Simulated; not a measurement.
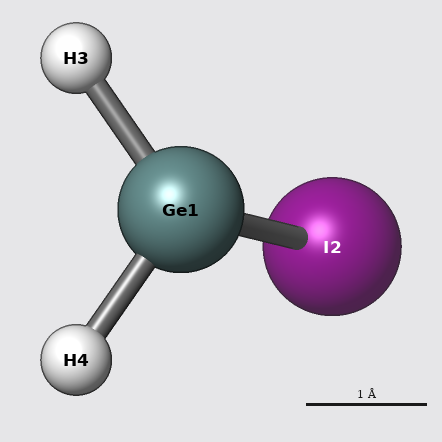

The view is orthographic, and the bar gives the scale. Charge 0, doublet. Computed geometry: PBE0-D4/def2-TZVP optimisation. No frequency run is at hand to confirm it as a minimum.

Reconstruct the coordinates (Å) as seen: x to the right, y up, z towards the viewer, origin at the mean of the atomic positions.

```xyz
4
GeH2I
Ge   0.12   0.07   0.52
I    1.39  -0.23  -1.63
H   -0.75   1.34   0.37
H   -0.75  -1.18   0.74
```

The PBE0-D4/def2-TZVP relaxation behind this (4 atoms in its input) took 8.5 s of wall time on 4 threads (processor not recorded). The program was a development build.
